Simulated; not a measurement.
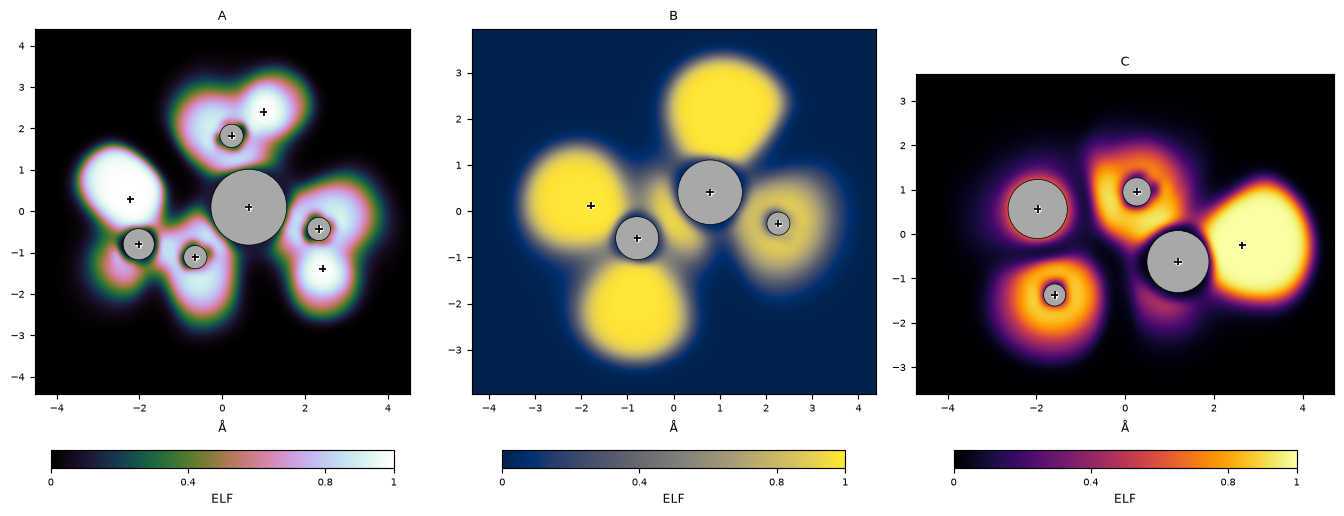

The electron localisation function of 3 systems, each on a plane through atoms (crosses mark nuclei in the plane; grey discs cover the cores).

Theory: isolated molecule in a Gaussian basis; Kohn-Sham density functional theory, functional PBE0.

System 1: F₃H₅InNSi (SMILES [F][In-]([F])([F])[NH2+][SiH3]), the plane of atoms F1, In4 and N5. Geometry: PBE0-D4/def2-SVP; core potentials replace the inner electrons of In.

```xyz
11

F    -1.9484    0.8671   -1.2992
F     0.5889    0.2224    0.8083
F    -2.6086    0.0563    1.8952
In   -1.3068    0.6217    0.5521
N    -1.3307    2.8767    0.8023
Si   -1.8877    3.6888   -0.7340
H    -1.9381    3.0944    1.5966
H    -0.3861    3.1652    1.0700
H    -3.2788    3.2484   -0.9815
H    -1.8628    5.1571   -0.4589
H    -0.9001    3.3577   -1.7853
```

System 2: CH₅GaO₃, the plane of atoms Ga2, O5 and H10. Geometry: PBE0-D4/def2-SVP.

```xyz
10

C     0.1639   -1.8024    0.1074
Ga   -0.0090    0.9885   -0.1365
O     0.5795   -0.6304   -0.5398
O    -1.1922    1.1861    1.1693
O     0.5924    2.3909   -1.0389
H     1.0368   -2.3357    0.5242
H    -0.3277   -2.4831   -0.6106
H    -0.5448   -1.6216    0.9358
H    -1.4457    2.1038    1.3124
H     1.2300    2.1527   -1.7204
```

System 3: BClFH₃SiSn, the plane of atoms B1, Si4 and F3. Geometry: B3LYP-D3(BJ)/def2-SVP; core potentials replace the inner electrons of Sn.

```xyz
8

B     0.7868    0.7355    1.9352
Cl    1.6350   -2.5113    0.2067
F    -1.0898    1.3373   -0.4241
Si   -0.5864    0.3207    0.7427
Sn    2.6066   -0.3607    0.8127
H    -1.2457   -0.9724    0.4382
H     1.1906    1.8589    2.1006
H     0.9547   -0.1353    2.7800
```

Question: Which map belongs to which system?

Answer: Panel A is system 2, CH₅GaO₃: the plane holds C, Ga, O and H. C–O (1.40 Å): the ELF peaks at about 0.85 between the atoms (a shared but strongly polarised pair). Panel B is system 3, BClFH₃SiSn: the plane holds B, F, Si and H. Si–F (1.63 Å): the ELF peaks at about 0.85 in the valence shell of F, 0.6 Å from its nucleus, and is about 0.55 at the midpoint. Panel C is system 1, F₃H₅InNSi: the plane holds F, In, N, Si and H. Si–N (1.82 Å): the ELF peaks at about 0.95 between the atoms, as expected for a polar covalent bond.

Timing: 3 timed runs behind this (inputs of 8 to 11 atoms) took 6 to 12 s of wall time each, on 2 threads of Intel Xeon 6975P-C (Granite Rapids) or Intel Xeon Platinum 8259CL (Skylake/Cascade Lake). Launch command of the longest: `dft run input.yaml --threads 2 --pin off --max-ram 5220MiB --events-out events.jsonl --progress --plain --runs-dir runs`. The hosts were shared, so the times are rough. The program was a development build.
